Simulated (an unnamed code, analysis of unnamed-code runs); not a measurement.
# AlAs (F-43m):C_As (−1), core-level shifts

Aim: core-level binding energies of the atoms next to C_As in AlAs (F-43m), against far atoms. Model: a cell of 64 host atoms with 1 As taken out and 1 C put in, relaxed beforehand.

Method: plane-wave PAW DFT, PBE; single point of a charged defect supercell with a full core hole on one atom, in the unnamed code.

## (1) Starting point

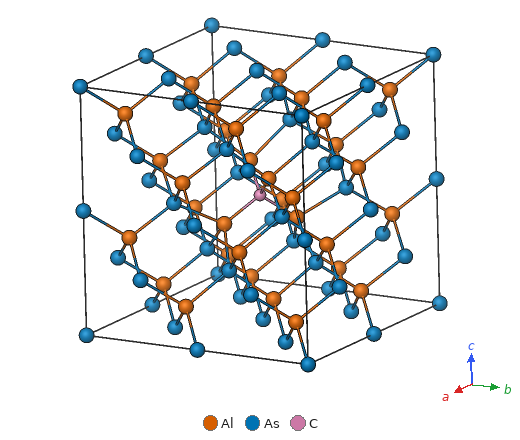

The cell as given, slightly off an axis (aluminium orange, arsenic blue, carbon pink). Bonds to atoms that aren't drawn are left out. Some periodic images of atoms are drawn too.

The cell holds 64 atoms: 32 Al, 31 As and 1 C. Cell: a = 11.456 Å, b = 11.456 Å, c = 11.456 Å, α = 90.0°, β = 90.0°, γ = 90.0°. It derives from AlAs (space group F-43m). Nearest the centre at fractional (0.375, 0.375, 0.375): C8 at 0.00 Å, Al34 at 2.04 Å, Al57 at 2.04 Å, Al12 at 2.04 Å, Al19 at 2.04 Å, As37 at 3.95 Å, As38 at 3.95 Å, As46 at 3.95 Å. The cell carries charge −1.

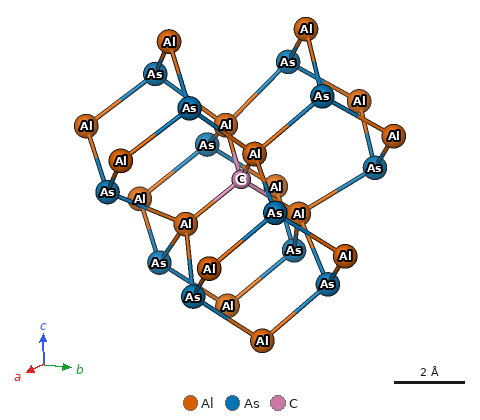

The atoms within 5 Å of the centre.

The cell's shortest repeat is 11.5 Å.

## (2) A core hole on one atom

The cell is charged (−1), so each hole is a run of its own, at one more unit of charge.

core.qm1.As_a/input.yaml

```yaml
crystal:
  lattice:
    - [11.45576723, 0.0, 0.0]
    - [0.0, 0.0, -11.45576723]
    - [0.0, 11.45576723, 0.0]
  atoms:
    - { symbol: Al, position: [-7.29858e-05, 0.00031088993, 0.00028092807] }
    - { symbol: Al, position: [0.00192445106, 0.25029623775, 0.25024417126] }
    - { symbol: Al, position: [0.24990227163, 0.00231711097, 0.25026394891] }
    - { symbol: Al, position: [0.24991661369, 0.25029872373, 0.00227259666] }
    - { symbol: As, position: [0.13091605862, 0.13131409966, 0.37670236675] }
    - { symbol: As, position: [0.13091950881, 0.37674140339, 0.13125394292] }
    - { symbol: As, position: [0.37635276627, 0.13129648961, 0.13126077872] }
    - { symbol: C, position: [0.37471663448, 0.37512081512, 0.3750652407] }
    - { symbol: Al, position: [0.00269633479, 0.00307548877, 0.49903061218] }
    - { symbol: Al, position: [0.00268486135, 0.25114567484, 0.74711693528] }
    - { symbol: Al, position: [0.25076643427, 0.00307788402, 0.74710848471] }
    - { symbol: Al, position: [0.27183837516, 0.27223862354, 0.47795605744] }
    - { symbol: As, position: [0.12531680949, 0.12569647329, 0.87491548256] }
    - { symbol: As, position: [0.13091894533, 0.3734828703, 0.61888951458] }
    - { symbol: As, position: [0.37309509929, 0.13131435893, 0.61887372266] }
    - { symbol: As, position: [0.37473368985, 0.37511721278, 0.87507534336] }
    - { symbol: Al, position: [0.0026869245, 0.4990668127, 0.00303065987] }
    - { symbol: Al, position: [0.00268067876, 0.74715091437, 0.25112971606] }
    - { symbol: Al, position: [0.27184197925, 0.47799538048, 0.2721720405] }
    - { symbol: Al, position: [0.25076220157, 0.7471548481, 0.00303583023] }
    - { symbol: As, position: [0.1309248209, 0.61891685407, 0.37344711854] }
    - { symbol: As, position: [0.12530758049, 0.87494578516, 0.12567279982] }
    - { symbol: As, position: [0.3730958159, 0.61892318356, 0.13126476645] }
    - { symbol: As, position: [0.37473376468, 0.87511801748, 0.37507138193] }
    - { symbol: Al, position: [0.00193311985, 0.49992914697, 0.49989871398] }
    - { symbol: Al, position: [-7.468546e-05, 0.74991800877, 0.74987229335] }
    - { symbol: Al, position: [0.24991291087, 0.49993413763, 0.74787823131] }
    - { symbol: Al, position: [0.24992588967, 0.74791294421, 0.49988978049] }
    - { symbol: As, position: [0.1253091339, 0.62453068906, 0.87523761413] }
    - { symbol: As, position: [0.12532216748, 0.8752729332, 0.62448312819] }
    - { symbol: As, position: [0.37635931828, 0.61891626428, 0.61888493476] }
    - { symbol: As, position: [0.37472395546, 0.87511440648, 0.87508079709] }
    - { symbol: Al, position: [0.49869608858, 0.00307085402, 0.00303612598] }
    - { symbol: Al, position: [0.47758977754, 0.27222191007, 0.27218304685] }
    - { symbol: Al, position: [0.7467639905, 0.00307732967, 0.25112315918] }
    - { symbol: Al, position: [0.74676036499, 0.25116385968, 0.00303564616] }
    - { symbol: As, position: [0.6185283812, 0.13131207889, 0.37344506709] }
    - { symbol: As, position: [0.61852753152, 0.37347808598, 0.13127597418] }
    - { symbol: As, position: [0.87455531523, 0.12569997503, 0.12565690841] }
    - { symbol: As, position: [0.87473234429, 0.37511980352, 0.37507047329] }
    - { symbol: Al, position: [0.49954849392, 0.00231416749, 0.49989858193] }
    - { symbol: Al, position: [0.49954458467, 0.25030648152, 0.74786260029] }
    - { symbol: Al, position: [0.74952635415, 0.00031980094, 0.7498805938] }
    - { symbol: Al, position: [0.74753243041, 0.25029921511, 0.49988863918] }
    - { symbol: As, position: [0.62413582956, 0.12570908136, 0.87523597679] }
    - { symbol: As, position: [0.61854061568, 0.37674678191, 0.61887457923] }
    - { symbol: As, position: [0.87489170626, 0.12569554916, 0.62448449784] }
    - { symbol: As, position: [0.87472576513, 0.37511365491, 0.87507025934] }
    - { symbol: Al, position: [0.49955043582, 0.49992633305, 0.00228295636] }
    - { symbol: Al, position: [0.49954818422, 0.74791556231, 0.25025241066] }
    - { symbol: Al, position: [0.74751955046, 0.49993250799, 0.25025523938] }
    - { symbol: Al, position: [0.74954141872, 0.74991440737, 0.00027168847] }
    - { symbol: As, position: [0.61852654092, 0.6189250627, 0.37670519636] }
    - { symbol: As, position: [0.62415269293, 0.87527566424, 0.12565906381] }
    - { symbol: As, position: [0.87489494359, 0.62452308041, 0.12566259716] }
    - { symbol: As, position: [0.87472236716, 0.87511452835, 0.37508339234] }
    - { symbol: Al, position: [0.47760767768, 0.47799131201, 0.47795518284] }
    - { symbol: Al, position: [0.49868142351, 0.74714450716, 0.74712220736] }
    - { symbol: Al, position: [0.74676620061, 0.49907764786, 0.74711071813] }
    - { symbol: Al, position: [0.74675433932, 0.74715688422, 0.49903537933] }
    - { symbol: As, position: [0.62414493183, 0.62452572678, 0.87491770316] }
    - { symbol: As, position: [0.62413582711, 0.87494926987, 0.62450275734] }
    - { symbol: As, position: [0.87456212268, 0.62453191882, 0.62448349378] }
    - { symbol: As_a, position: [0.87473317344, 0.87511947422, 0.87507259504] }
basis:
  ecutwfc: 420
  xc_grid: 2
hamiltonian:
  xc: pbe
  pseudopotentials: { kind: paw, core_hole: { As_a: "2p" } }
kpoints:
  mp_grid: { grid: [1, 1, 1] }
magnetization:
  spin_polarized: true
  initial_magnetization: 0
  spin_locking: { lock_magnetization: hard }
scf:
  occupations: { method: fermi_dirac, width: 0.01 }
  max_iter: 60
output: {}
```

Command:

```bash
> dft run input.yaml --threads 8 --pin off --max-ram 14131MiB --backend cpu --events-out ev --progress --plain --runs-dir out
```

Numbers of over 12 decimals in the logs are rounded to 6 here.

What it wrote:

```text
[... repeated set-up lines and file paths are left out, and long positions are rounded to six places ...]
Warning: at least one further symmetry operation maps every atom of the structure, as the run holds it, onto an atom to within 2.47e-5 (fractional), and is not used: no operation is sought that the atoms, as the run holds them, miss by more than 2.00e-5, [...]
Engine: dft, aarch64-unknown-linux-gnu
Pseudopotentials: kind: paw
Pseudopotential: Al, paw, valence charge 3, recommended cutoff 420 eV (normal), Al.paw
Pseudopotential: As, paw, valence charge 15, recommended cutoff 420 eV (normal), As.paw
Pseudopotential: C, paw, valence charge 4, recommended cutoff 420 eV (normal), C.paw
Pseudopotential: As_a, paw, valence charge 16, recommended cutoff 420 eV (normal), As.paw, 2p core hole on 1 atom (core spin parallel to the valence's): core energy change +1776.312088 eV an atom, in the total energy; scattering error 0.003 eV; [...]
Several datasets of one element share the cell: As, As_a
Functional definition: PBE
  parameter kappa = 0.804
  parameter beta = 0.066725
  exchange = pbe_x(kappa = kappa, mu = beta*pi^2/3)
  correlation = pbe_c(beta = beta)
Crystal: 64 atoms, lattice volume = 1503.393 Å³
Basis set: ecut = 420 eV, 29423 PW (Γ), exchange–correlation on 160×160×160 points (8 copies of the dense FFT grid, shifted against one another)
Bands: 347, of which v1, the nominal top of the filled ones, is band 283 counted from 1 (282 counted from 0)
Symmetry: 1 space group operations
Space group: P1 (ITA 1), of the structure as read, at distance tolerance 1.1e-4 Å
k-points: 1
Non-local potential: Al, projectors of the file, l = 0: 2, l = 1: 2, l = 2: 1
Non-local potential: As, projectors of the file, l = 0: 2, l = 1: 2, l = 2: 3, l = 3: 1
Non-local potential: C, projectors of the file, l = 0: 2, l = 1: 2, l = 2: 1
Non-local potential: As_a, projectors of the file, l = 0: 2, l = 1: 2, l = 2: 3, l = 3: 1
PAW form: soft (Blöchl's): semilocal exchange-correlation on the pseudo side does not see the compensation charge
PAW one-centre angular grid: Al, 110 points (default); XC on 64 Gauss nodes
PAW one-centre angular grid: As, 590 points (default); XC on 64 Gauss nodes
PAW one-centre angular grid: C, 110 points (default); XC on 64 Gauss nodes
PAW one-centre angular grid: As_a, 590 points (default); XC on its mesh's 2695 points in the sphere
Initial density: superposition of atomic densities (chi_scale 0.1, normalization cell, long waves kept (reshape's long-wave potential 0.04 eV rms))
Initial wavefunctions: pseudopotential atomic-orbital guess
Functional: x = pbe(κ = 0.804, μ = 0.219515), c = pbe(β = 0.066725)
SCF iter   1: F=—  HF=-166694.584995 eV  |F-HF|=—  |Δ(HF+E_count)|=         —  Δρ=1.99e-2 (↑1.99e-2 ↓1.99e-2)  dr2=3.31e1  dr2_m=1.21e-10  M=0.000 μB ∫|m|=0.000 μB  β_m=0.30  ethr=3.10e-3  ⟨swp⟩=6.0  Hψ=2676  notcnv=0  defer=36
preconditioner: auto → Resta (q_TF=auto, 2.318 Å⁻¹)  ε∞=4.2  [insulator: Δε(μ)=1.612 eV  Ē_g=8.502 eV  σ=0.010 eV  W_gap=1.00  n_scr=304 (ndim 8)  ℏωp=15.3 eV  f_vac=0.000  D(μ)=0.00/eV (n_scr^D=0)  ε∞_Penn≈4.2]
spin=Collinear: Resta preconditioning applied to the charge; magnetization (m = ρ↑ − ρ↓) channel mixes plain (no charge-response kernel on spin).
SCF iter   2: F=—  HF=-166690.665275 eV  |F-HF|=—  |Δ(HF+E_count)|=    3.92e0  Δρ=1.40e-2 (↑1.40e-2 ↓1.40e-2)  dr2=1.47e1  dr2_m=1.21e-4  M=0.000 μB ∫|m|=0.024 μB  β_m=0.58  ethr=3.10e-3  ⟨swp⟩=2.0  Hψ=1056  notcnv=0  defer=75
SCF iter   3: F=—  HF=-166687.933827 eV  |F-HF|=—  |Δ(HF+E_count)|=    2.73e0  Δρ=3.90e-3 (↑3.90e-3 ↓3.90e-3)  dr2=1.12e0  dr2_m=3.09e-5  M=0.000 μB ∫|m|=0.027 μB  β_m=0.64  ethr=2.60e-3  ⟨swp⟩=3.0  Hψ=844  notcnv=0  defer=85
SCF iter   4: F=—  HF=-166687.894445 eV  |F-HF|=—  |Δ(HF+E_count)|=   3.94e-2  Δρ=9.20e-4 (↑9.17e-4 ↓9.20e-4)  dr2=5.98e-2  dr2_m=1.64e-5  M=0.000 μB ∫|m|=0.027 μB  β_m=0.79  ethr=1.97e-4  ⟨swp⟩=3.0  Hψ=1030  notcnv=0  defer=112
SCF iter   5: F=—  HF=-166687.949784 eV  |F-HF|=—  |Δ(HF+E_count)|=   5.53e-2  Δρ=2.71e-4 (↑2.71e-4 ↓2.71e-4)  dr2=6.48e-3  dr2_m=8.88e-8  M=0.000 μB ∫|m|=0.027 μB  β_m=0.80  ethr=1.06e-5  ⟨swp⟩=4.0  Hψ=1162  notcnv=0  defer=112
SCF iter   6: F=—  HF=-166687.957550 eV  |F-HF|=—  |Δ(HF+E_count)|=   7.77e-3  Δρ=1.15e-4 (↑1.15e-4 ↓1.15e-4)  dr2=1.15e-3  dr2_m=1.19e-7  M=0.000 μB ∫|m|=0.027 μB  β_m=0.80  ethr=1.15e-6  ⟨swp⟩=2.0  Hψ=1154  notcnv=0  defer=112
SCF iter   7: F=—  HF=-166687.958656 eV  |F-HF|=—  |Δ(HF+E_count)|=   1.11e-3  Δρ=3.90e-5 (↑3.90e-5 ↓3.90e-5)  dr2=1.08e-4  dr2_m=2.77e-9  M=0.000 μB ∫|m|=0.027 μB  β_m=0.85  ethr=2.02e-7  ⟨swp⟩=2.0  Hψ=1154  notcnv=0  defer=112
SCF iter   8: F=—  HF=-166687.958763 eV  |F-HF|=—  |Δ(HF+E_count)|=   1.07e-4  Δρ=6.64e-6 (↑6.63e-6 ↓6.64e-6)  dr2=2.88e-6  dr2_m=6.57e-11  M=0.000 μB ∫|m|=0.027 μB  β_m=0.93  ethr=1.90e-8  ⟨swp⟩=2.0  Hψ=838  notcnv=0  defer=112
SCF iter   9: F=—  HF=-166687.958768 eV  |F-HF|=—  |Δ(HF+E_count)|=   4.64e-6  Δρ=1.86e-6 (↑1.86e-6 ↓1.85e-6)  dr2=3.58e-7  dr2_m=6.50e-12  M=0.000 μB ∫|m|=0.027 μB  β_m=0.88  ethr=5.08e-10  ⟨swp⟩=2.0  Hψ=1148  notcnv=0  defer=112
SCF iter  10: F=-166687.958768 eV  HF=-166687.958768 eV  |F-HF|=4.93e-8  |Δ(HF+E_count)|=   2.56e-7  Δρ=7.87e-7 (↑7.87e-7 ↓7.87e-7)  dr2=6.51e-8  dr2_m=2.12e-12  M=0.000 μB ∫|m|=0.027 μB  ethr=1.77e-11  ⟨swp⟩=3.5  Hψ=1839  notcnv=0
SCF 1 converged in 10 iterations: F = -166687.958768 eV  dr2 = 6.51e-8
  greatest PAW one-centre occupation: 1.000 electrons in one spin orbital (limit 2), on the As atom at site 63 (counted from 0), in its partial waves of l = 2
SCF converged after 10 iterations
Stability checked in part: among states of this total moment the steps that led to this state did not find it unstable. No probe was made; neither looks for a lower state of another moment (fixed_total_moment; see scf.lower_state_search)
Magnetization: 0.0000 μB (283.0000 up, 283.0000 down)
Absolute magnetization: 0.0426 μB (∫|ρ↑−ρ↓|, with the PAW one-centre terms)
Spin contamination: 0.0002 ħ² per cell (⟨S²⟩ above its minimum at these occupations)
Per-site moments (μB) at R_I (Å): [(-0.000652143, 1.024721), (-2.933289472425018e-5, 1.022138), (-2.9331435314232128e-5, 1.022115), [... 61 left out ...]
Free energy (F): -166687.958768 eV
Harris-Foulkes:  -166687.958768 eV  (|F-HF|=4.93e-8)
Internal energy: -166687.958768 eV  (E = F + TS)
E sigma→0 (E₀):  -166687.958768 eV
Fermi energy:    6.611376 (↑ 6.610564, ↓ 6.612303) eV
--- Per-component energies (eV) ---
  E_band       = -8616.175264
  E_kinetic    = 4017.737714
  E_local      = -67337.920662  (includes V_loc(G=0)·N_el)
  E_nonlocal   = -20726.806271
  E_hartree    = 35804.103072
  E_xc         = -3771.467227
  E_vxc        = -3441.181729  (∫ρ·V_xc dr)
  E_paw        = -71749.226529  (= ΣΔE_a)
  E_vpaw       = 7263.784531  (= ΣTr[D̂ρ^β])
  E_aug_tail   = 0.000173  (compensation charges beyond the density's cutoff)
  E_ewald      = -44700.691125
  E_core_change = 1776.312088  (= ΣΔE_core)
  E_smearing   = -0.000000  (= −TS)
  E_closure    = 0.000000  (closes the sum)
  Σ components = -166687.958768   (vs F -166687.958768, Δ=0.00e0)
```

Elapsed: 25 s, on 8 threads of Arm Neoverse N1, shared host; peak memory 2.9 GiB; 3.1 min of CPU time.

Reading the cycles: dr2 is the Hartree energy of the density residual (eV), the measure of convergence; HF is the Harris–Foulkes estimate of the energy, which meets the free energy F at convergence.

## (3) The other atoms

The same input with the label on another atom. Differences of total energies between atoms of one element are shifts of the binding energy; the hole's own image term cancels, but its interaction with the images of the charged defect depends on where it sits, and is left in.

```csv
atom,shell,distance (Å),shift from the farthest atom (eV),time
Al34,2p,2.04,-0.05,24 s
Al44,2p,4.72,-0.14,24 s
Al26,2p,7.44,+0.00,24 s
As37,2p,3.95,-0.14,25 s
As40,2p,5.72,-0.12,25 s
As64,2p,9.92,+0.00,25 s
```

## (4) Results

| Property | Result |
| --- | --- |
| shift of Al 2p on Al44, 4.7 Å from the centre | -0.14 eV |
| shift of As 2p on As37, 3.9 Å from the centre | -0.14 eV |
| shift of As 2p on As40, 5.7 Å from the centre | -0.12 eV |
| shift of Al 2p on Al34, 2.0 Å from the centre | -0.05 eV |

**Reading.** The largest shift is -0.14 eV, on Al44: the images of the charged defect can move it by tenths of an eV, so its size isn't settled. Total-energy differences hold the final-state screening. The far atom is only some ångströms off, so it stands for the bulk roughly; holes see their images. Keep in mind: sampling at the zone centre alone can move energies of charged and open-shell states by tenths of an eV or more in cells of this size; PBE makes the gap too small and tends to spread out bound carriers.

[Logs are printed without paths, hosts, clocks, repeated set-up lines and the standing remarks that a program may print on its own settings, such as how far it seeks lower states.]

[Hosts, paths, dates, database ids (printed as entryN), source tags and the programs' standing remarks are cut or masked in the printed files.]

[For some hosts the program warned that the k-mesh of the response run may be too coarse for force constants and the static dielectric constant; such warnings are not shown here.]
